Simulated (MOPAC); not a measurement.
Frequency calculation, with input and output: CH3ClO2Si (part 1 of 2)

- system: CH3ClO2Si, SMILES ClC1O[SiH2]O1
- method: PM6-DH2X, closed shell, dispersion DH2X (MOPAC 23.2.5)

The geometry was optimised with PM6-DH2X.

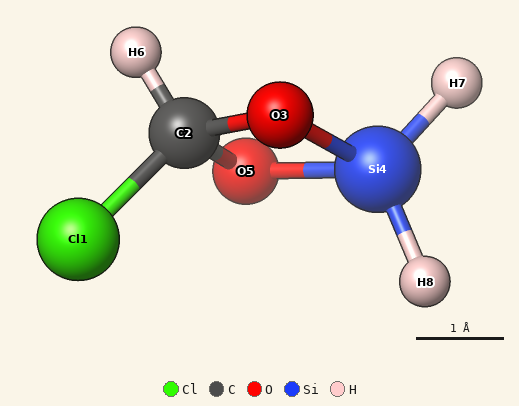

*The structure as given in the input (ball-and-stick view, seen at a tilt; atoms are numbered from 1 in the order of the input).*

Bond lengths as drawn: C–Cl 1.85 Å, C–H 1.11 Å, C–O 1.44 Å, H–Si 1.44 Å and O–Si 1.76 Å.

**Input file (run.mop)**
```
PM6-DH2X THERMO(298,398,100) FORCE AUX(PRECISION=6) T=10M THREADS=1
job CH3ClO2Si
ClC1O[SiH2]O1
Cl -2.280261 1 0.532998 1 1.008647 1
C -0.548749 1 0.799435 1 0.411478 1
O 0.413606 1 -0.078880 1 1.028142 1
Si 0.780912 1 -0.828453 1 -0.521667 1
O -0.355391 1 0.438845 1 -0.970654 1
H -0.313482 1 1.866413 1 0.597390 1
H 2.127247 1 -0.563437 1 -0.971257 1
H 0.285498 1 -2.175210 1 -0.679633 1
```

Run on 1 thread of Intel Xeon @ 2.90GHz (Ice Lake), 64 GiB of memory available, shared host.

Launch command:
```bash
mopac run.mop
```

**Output**
```
MOPAC v23.2.5
PM6-DH2X CALCULATION RESULTS

 *  PM6-DH2X   - CORRECT DISPERSION, HALOGEN AND HYDROGEN BOND TERMS USING PM6-DH2X
 *  FORCE      - FORCE CALCULATION SPECIFIED
 *  THREADS=1  - MULTI-THREADING NOT USED
 *  AUX        - OUTPUT AUXILIARY INFORMATION
 *  THERMO     - THERMODYNAMIC QUANTITIES TO BE CALCULATED
PM6-DH2X THERMO(298,398,100) FORCE AUX(PRECISION=6) T=10M THREADS=1
 job CH3ClO2Si
 ClC1O[SiH2]O1
   ATOM   CHEMICAL          X               Y               Z
  NUMBER   SYMBOL      (ANGSTROMS)     (ANGSTROMS)     (ANGSTROMS)

     1      Cl         -2.28026100  *   0.53299800  *   1.00864700  *
     2       C         -0.54874900  *   0.79943500  *   0.41147800  *
     3       O          0.41360600  *  -0.07888000  *   1.02814200  *
     4      Si          0.78091200  *  -0.82845300  *  -0.52166700  *
     5       O         -0.35539100  *   0.43884500  *  -0.97065400  *
     6       H         -0.31348200  *   1.86641300  *   0.59739000  *
     7       H          2.12724700  *  -0.56343700  *  -0.97125700  *
     8       H          0.28549800  *  -2.17521000  *  -0.67963300  *

          CARTESIAN COORDINATES

    NO.       ATOM           X           Y           Z

     1        Cl         -2.2803      0.5330      1.0086
     2         C         -0.5487      0.7994      0.4115
     3         O          0.4136     -0.0789      1.0281
     4        Si          0.7809     -0.8285     -0.5217
     5         O         -0.3554      0.4388     -0.9707
     6         H         -0.3135      1.8664      0.5974
     7         H          2.1272     -0.5634     -0.9713
     8         H          0.2855     -2.1752     -0.6796

           Empirical Formula: C H3 O2 Cl Si  =     8 atoms

      MOLECULAR POINT GROUP   :   Cs

      RHF CALCULATION, NO. OF DOUBLY OCCUPIED LEVELS = 15

          *********************************************
          *                                           *
          *                 WARNING                   *
          *                                           *
          *********************************************

          Dispersion parameters missing for Silicon

          *********************************************
          *                                           *
          *              END OF WARNING               *
          *                                           *
          *********************************************

          HEAT OF FORMATION =    -103.963580 KCALS/MOLE

          CARTESIAN COORDINATE DERIVATIVES

   NUMBER  ATOM         X            Y            Z

     1      Cl      0.002316     0.000430     0.000364
     2       C      0.013420    -0.014444     0.003824
     3       O     -0.007046     0.017146     0.026475
     4      Si     -0.008228    -0.010533    -0.026670
     5       O     -0.009637     0.012759     0.011286
     6       H      0.005181    -0.001846    -0.009539
     7       H     -0.001351    -0.003687     0.001805
     8       H      0.005339     0.000171    -0.007549

 DIPOLE           X         Y         Z       TOTAL
 POINT-CHG.     3.058     0.620     0.934     3.257
 HYBRID        -0.488    -0.087    -0.131     0.513
 SUM            2.570     0.533     0.804     2.745

          GRADIENT NORM =   0.05433

          MOLECULAR WEIGHT =  110.57

          ROTATIONAL CONSTANTS IN CM(-1)

          A =    0.28581681   B =    0.06439315   C =    0.06010233

           PRINCIPAL MOMENTS OF INERTIA IN UNITS OF 10**(-40)*GRAM-CM**2

          A =       97.9395   B =      434.7163   C =      465.7515

          ORIENTATION OF MOLECULE IN FORCE CALCULATION

    NO.       ATOM         X         Y         Z

     1         Cl      -1.7911   -0.4021   -0.6063
     2          C       0.0598   -0.4021   -0.6063
     3          O       0.6347    0.9198   -0.6063
     4         Si       1.3704    0.6423    0.9686
     5          O       0.6347   -0.9165    0.6112
     6          H       0.3735   -0.9895   -1.4923
     7          H       2.8132    0.6091    0.9190
     8          H       0.7641    1.3665    2.0603

    FIRST DERIVATIVES WILL BE USED IN THE CALCULATION OF SECOND DERIVATIVES

          ESTIMATED TIME TO COMPLETE CALCULATION =        0.38 SECONDS

    FOR POINT-GROUP Cs   THERE ARE   2 UNIQUE SYMMETRY FUNCTIONS.

 STEP:   1 TIME =     0.01 SECS, INTEGRAL =      0.01 TIME LEFT:    599.98
 STEP:   2 TIME =     0.01 SECS, INTEGRAL =      0.02 TIME LEFT:    599.98
 STEP:   3 TIME =     0.01 SECS, INTEGRAL =      0.02 TIME LEFT:    599.97
 STEP:   4 TIME =     0.01 SECS, INTEGRAL =      0.03 TIME LEFT:    599.96
 STEP:   5 TIME =     0.01 SECS, INTEGRAL =      0.04 TIME LEFT:    599.95
 STEP:   6 TIME =     0.01 SECS, INTEGRAL =      0.05 TIME LEFT:    599.95
 STEP:   7 TIME =     0.01 SECS, INTEGRAL =      0.05 TIME LEFT:    599.94
 STEP:   8 TIME =     0.01 SECS, INTEGRAL =      0.06 TIME LEFT:    599.93
 STEP:   9 TIME =     0.01 SECS, INTEGRAL =      0.07 TIME LEFT:    599.92
 STEP:  10 TIME =     0.01 SECS, INTEGRAL =      0.08 TIME LEFT:    599.91
 STEP:  11 TIME =     0.01 SECS, INTEGRAL =      0.09 TIME LEFT:    599.91
 STEP:  12 TIME =     0.01 SECS, INTEGRAL =      0.09 TIME LEFT:    599.90
 STEP:  13                       INTEGRAL =      0.09 TIME LEFT:    599.90
 STEP:  14                       INTEGRAL =      0.09 TIME LEFT:    599.90
 STEP:  15                       INTEGRAL =      0.09 TIME LEFT:    599.90
 STEP:  16 TIME =     0.00 SECS, INTEGRAL =      0.10 TIME LEFT:    599.89
 STEP:  17 TIME =     0.00 SECS, INTEGRAL =      0.10 TIME LEFT:    599.89
 STEP:  18 TIME =     0.01 SECS, INTEGRAL =      0.11 TIME LEFT:    599.88
 STEP:  19 TIME =     0.01 SECS, INTEGRAL =      0.12 TIME LEFT:    599.88
 STEP:  20 TIME =     0.01 SECS, INTEGRAL =      0.12 TIME LEFT:    599.87
 STEP:  21 TIME =     0.01 SECS, INTEGRAL =      0.13 TIME LEFT:    599.86
 STEP:  22 TIME =     0.00 SECS, INTEGRAL =      0.14 TIME LEFT:    599.86
 STEP:  23 TIME =     0.00 SECS, INTEGRAL =      0.14 TIME LEFT:    599.85
 STEP:  24 TIME =     0.00 SECS, INTEGRAL =      0.14 TIME LEFT:    599.85

(To convert to Hartree/Bohr^2, multiply by (10^(-21) x N x a0^2)/(4.184 x 627.51) =  0.0642)

           FORCE MATRIX IN MILLIDYNES/ANGSTROM

                 Cl  1       C  2       O  3      Si  4       O  5       H  6
 ------------------------------------------------------------------------------
    Cl    1   4.244304
     C    2   1.402562   9.401488
     O    3   1.642231   3.332296   7.281340
    Si    4   0.178091   2.135391   3.513853   9.470791
     O    5   1.642240   3.333030   1.924727   3.513399   7.281340
     H    6   0.609101   3.150822   0.624129   0.177458   0.623905   3.987517
     H    7   0.031493   0.113662   0.162023   2.719966   0.162268   0.004629
     H    8   0.006431   0.083958   0.152419   2.730369   0.152215   0.012009

                  H  7       H  8
 ------------------------------
     H    7   2.664728
     H    8   0.196086   2.663780

          HEAT OF FORMATION =    -103.963580 KCALS/MOLE

          ZERO POINT ENERGY      25.290 KCAL/MOL

           NORMAL COORDINATE ANALYSIS (Total motion = 1 Angstrom)

   Root No.       1         2         3         4         5         6         7         8

                 1 A'      1 A"      2 A'      2 A"      3 A'      3 A"      4 A'      4 A"

                 124.1     380.1     418.7     481.1     517.1     624.9     643.9     702.0

           1   -0.0191   -0.0000    0.1063   -0.0000   -0.0064   -0.0000   -0.0484    0.0000
           2   -0.0354    0.0477    0.0200    0.0100    0.0046   -0.0099   -0.0128    0.0016
           3   -0.0535   -0.0316    0.0301   -0.0066    0.0070    0.0066   -0.0194   -0.0011
           4   -0.0291    0.0000    0.0172    0.0000    0.0438    0.0000   -0.0001   -0.0000
           5    0.0273   -0.0841    0.0020   -0.0245   -0.0313   -0.0170    0.0715    0.0643
           6    0.0412    0.0558    0.0030    0.0162   -0.0472    0.0113    0.1079   -0.0426
           7   -0.0544   -0.0799   -0.0593   -0.0395   -0.0021    0.0782    0.0981   -0.0253
           8    0.0403   -0.0368    0.0726    0.0040   -0.0319    0.0067    0.0490   -0.0232
           9    0.0606    0.0439    0.0010    0.0319   -0.0068    0.0856   -0.0273   -0.0182
          10    0.0848   -0.0000   -0.0790   -0.0000   -0.0197   -0.0000   -0.0502    0.0000
          11   -0.0108    0.0256   -0.0462    0.0096    0.0255    0.0388   -0.0143   -0.0435
          12   -0.0162   -0.0170   -0.0697   -0.0064    0.0385   -0.0257   -0.0216    0.0288
          13   -0.0544    0.0799   -0.0593    0.0395   -0.0021   -0.0782    0.0981    0.0253
          14    0.0401   -0.0548   -0.0274   -0.0278    0.0061   -0.0762   -0.0442    0.0077
          15    0.0607    0.0168    0.0673   -0.0161   -0.0320   -0.0395    0.0345    0.0285
          16    0.0266    0.0000    0.1326    0.0000    0.0102   -0.0000   -0.0500    0.0000
          17    0.0351   -0.0874    0.0189   -0.0012   -0.0328    0.1295    0.0586   -0.0116
          18    0.0529    0.0579    0.0285    0.0008   -0.0494   -0.0858    0.0884    0.0077
          19    0.0759   -0.0000   -0.0932    0.0000   -0.0351   -0.0000   -0.0672   -0.0000
          20   -0.1294    0.2895   -0.1751   -0.3268   -0.1820    0.2443   -0.1619    0.3145
          21   -0.1952   -0.1919   -0.2641    0.2166   -0.2745   -0.1620   -0.2441   -0.2085
          22    0.2831    0.0000    0.1003   -0.0000    0.3470   -0.0000    0.1078   -0.0000
          23    0.0397   -0.1353   -0.0027    0.3765    0.1217    0.2004    0.0246    0.3331
          24    0.0598    0.0897   -0.0041   -0.2496    0.1835   -0.1329    0.0371   -0.2209

   Root No.       9        10        11        12        13        14        15        16

                 5 A'      6 A'      7 A'      5 A"      6 A"      8 A'      9 A'     10 A'

                 715.6     859.8     951.2     974.6    1106.1    1108.3    1161.5    2147.1

           1   -0.0793   -0.0058   -0.0097    0.0000   -0.0000   -0.0130   -0.0084    0.0000
           2    0.0055    0.0008    0.0004    0.0013    0.0038    0.0017    0.0034    0.0000
           3    0.0083    0.0013    0.0007   -0.0009   -0.0025    0.0026    0.0052    0.0000
           4    0.2709   -0.0262   -0.0213   -0.0000    0.0000   -0.1012    0.0040   -0.0001
           5   -0.0383   -0.0336   -0.0279    0.1044   -0.0829   -0.0686    0.0397    0.0001
           6   -0.0577   -0.0507   -0.0421   -0.0692    0.0550   -0.1034    0.0598    0.0001
           7   -0.0206    0.0406    0.0272   -0.0174   -0.0070    0.0234   -0.0114    0.0003
           8    0.0638   -0.0363    0.0104   -0.0871    0.0071    0.0778   -0.0564   -0.0001
           9    0.0124    0.0971    0.0354    0.0242   -0.0406   -0.0350   -0.0048    0.0000
          10    0.0069   -0.0183   -0.0239   -0.0000    0.0000    0.0232   -0.0043   -0.0261
          11   -0.0166   -0.0151   -0.0200    0.0338   -0.0198    0.0208   -0.0044    0.0082
          12   -0.0250   -0.0228   -0.0302   -0.0224    0.0131    0.0314   -0.0067    0.0123
          13   -0.0206    0.0406    0.0272    0.0174    0.0070    0.0234   -0.0114    0.0003
          14   -0.0134    0.1036    0.0286   -0.0562    0.0401   -0.0625    0.0176    0.0001
          15    0.0635    0.0044    0.0233    0.0708    0.0092    0.0580   -0.0538   -0.0001
          16    0.1957    0.0359    0.0790   -0.0000   -0.0000    0.3610    0.7172   -0.0007
          17   -0.0334   -0.0200   -0.0089    0.2920    0.5669    0.0114    0.1390    0.0001
          18   -0.0503   -0.0302   -0.0134   -0.1936   -0.3759    0.0172    0.2096    0.0002
          19    0.0099   -0.0331   -0.0190    0.0000   -0.0000    0.0269   -0.0042    0.5359
          20    0.0265   -0.1746    0.1987   -0.1283    0.0451   -0.0708    0.0097   -0.0126
          21    0.0400   -0.2634    0.2997    0.0851   -0.0299   -0.1068    0.0146   -0.0190
          22   -0.1822   -0.2660    0.3392    0.0000   -0.0000   -0.1121    0.0150    0.1844
          23   -0.0677   -0.0808    0.0662   -0.1202    0.0453   -0.0070   -0.0006   -0.2159
          24   -0.1020   -0.1218    0.0998    0.0797   -0.0300   -0.0105   -0.0009   -0.3257

   Root No.      17        18

                11 A'     12 A'

                2147.4    2626.9

           1   -0.0001    0.0014
           2   -0.0000   -0.0002
           3   -0.0000   -0.0003
           4    0.0010    0.0174
           5    0.0006   -0.0362
           6    0.0009   -0.0546
           7    0.0007   -0.0003
           8   -0.0004   -0.0026
           9    0.0018   -0.0012
          10   -0.0089   -0.0003
          11   -0.0106   -0.0004
          12   -0.0160   -0.0006
          13    0.0007   -0.0003
          14    0.0018   -0.0001
          15    0.0004   -0.0029
          16   -0.0004   -0.2413
          17   -0.0008    0.4911
          18   -0.0012    0.7408
          19    0.4349    0.0011
          20   -0.0051    0.0004
          21   -0.0078    0.0006
          22   -0.2184   -0.0000
          23    0.2710    0.0010
          24    0.4087    0.0016

           MASS-WEIGHTED COORDINATE ANALYSIS (NORMAL COORDINATES)

   Root No.       1         2         3         4         5         6         7         8

                 1 A'      1 A"      2 A'      2 A"      3 A'      3 A"      4 A'      4 A"

                 124.1     380.1     418.7     481.1     517.1     624.9     643.9     702.0

           1   -0.1252   -0.0000    0.5678   -0.0000   -0.0568   -0.0000   -0.3006    0.0000
           2   -0.2321    0.3313    0.1068    0.0876    0.0409   -0.0719   -0.0797    0.0135
           3   -0.3501   -0.2197    0.1610   -0.0581    0.0617    0.0477   -0.1202   -0.0089
           4   -0.1110    0.0000    0.0535    0.0000    0.2251    0.0000   -0.0003   -0.0000
           5    0.1041   -0.3405    0.0063   -0.1246   -0.1608   -0.0720    0.2585    0.3147
           6    0.1570    0.2257    0.0095    0.0826   -0.2425    0.0477    0.3899   -0.2086
           7   -0.2395   -0.3733   -0.2128   -0.2323   -0.0126    0.3818    0.4089   -0.1430
           8    0.1772   -0.1717    0.2606    0.0236   -0.1889    0.0326    0.2043   -0.1313
           9    0.2664    0.2051    0.0036    0.1875   -0.0406    0.4177   -0.1138   -0.1029
          10    0.4941   -0.0000   -0.3756   -0.0000   -0.1551   -0.0000   -0.2775    0.0000
          11   -0.0627    0.1583   -0.2196    0.0751    0.2006    0.2508   -0.0790   -0.3257
          12   -0.0946   -0.1049   -0.3312   -0.0498    0.3026   -0.1663   -0.1191    0.2159
          13   -0.2394    0.3733   -0.2128    0.2323   -0.0127   -0.3818    0.4089    0.1430
          14    0.1764   -0.2558   -0.0982   -0.1636    0.0362   -0.3721   -0.1843    0.0437
          15    0.2669    0.0783    0.2415   -0.0947   -0.1897   -0.1926    0.1439    0.1610
          16    0.0294    0.0000    0.1195    0.0000    0.0152   -0.0000   -0.0524    0.0000
          17    0.0387   -0.1025    0.0170   -0.0017   -0.0487    0.1586    0.0613   -0.0164
          18    0.0584    0.0679    0.0257    0.0011   -0.0735   -0.1051    0.0925    0.0109
          19    0.0839   -0.0000   -0.0840    0.0000   -0.0522   -0.0000   -0.0704   -0.0000
          20   -0.1429    0.3394   -0.1577   -0.4822   -0.2708    0.2993   -0.1694    0.4460
          21   -0.2156   -0.2250   -0.2379    0.3197   -0.4085   -0.1984   -0.2555   -0.2957
          22    0.3126    0.0000    0.0903   -0.0000    0.5165   -0.0000    0.1128   -0.0000
          23    0.0438   -0.1587   -0.0024    0.5556    0.1811    0.2455    0.0257    0.4724
          24    0.0660    0.1052   -0.0036   -0.3684    0.2731   -0.1628    0.0388   -0.3132

   Root No.       9        10        11        12        13        14        15        16

                 5 A'      6 A'      7 A'      5 A"      6 A"      8 A'      9 A'     10 A'

                 715.6     859.8     951.2     974.6    1106.1    1108.3    1161.5    2147.1
```

Time and hardware: the MOPAC run behind this (8 atoms in its input) took 0.2 s (wall time) on one thread of Intel Xeon Platinum 8375C (Ice Lake). The machine was shared, so the time is rough.
